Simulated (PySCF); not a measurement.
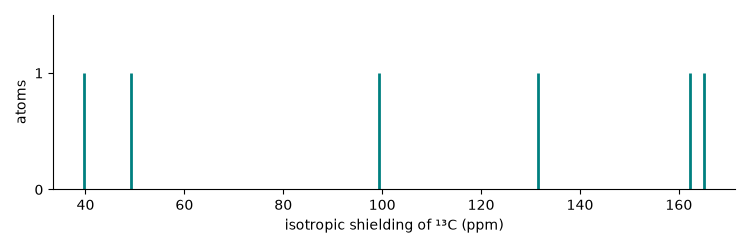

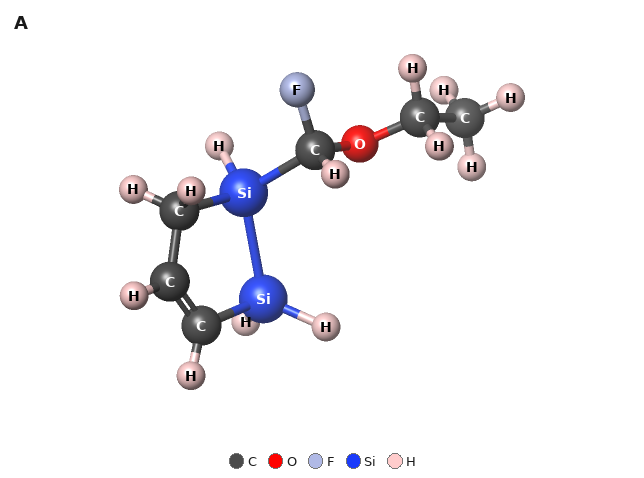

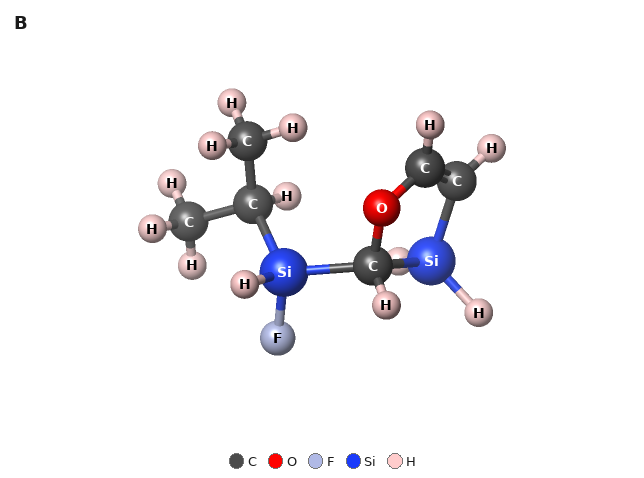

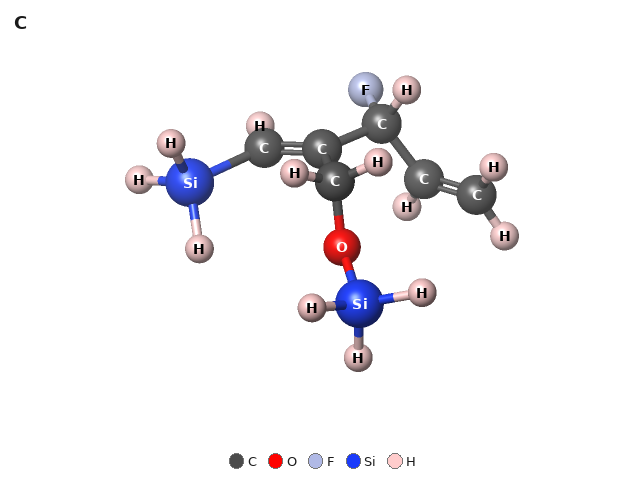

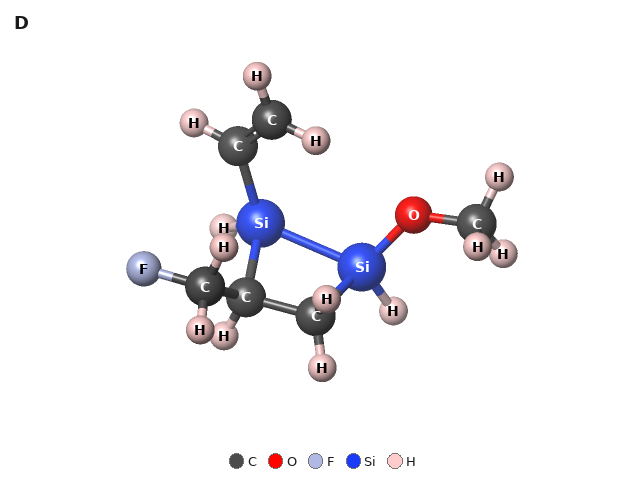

The sticks are computed shieldings of one of the molecules, for one fixed geometry (GFN2-xTB) with near-equal lines merged to their mean. Low shielding means a high chemical shift. Method: GIAO PBE0/pcSseg-1 NMR shielding, non-relativistic, gas phase (PySCF 2.14.0).

### Match the spectrum to a structure.

D, `C=C[Si@@H]1[C@H](CF)C[Si@@H]1OC`. Its 6 C atoms give lines at 39.7, 49.1, 99.4, 131.6, 162.2, 165.1 ppm.

The geometry is semi-empirical. Around Si such bond lengths and angles can be off by a tenth of an ångström or more and by several degrees, and values that hang on the shape move with them.

Timing: 4 timed runs behind this (PBE0/pcSseg-1 NMR shielding; inputs of 23 atoms) took 2 to 2.1 min of wall time each, on one thread of Arm Neoverse N1. The hosts were shared with other jobs, which can slow a run.
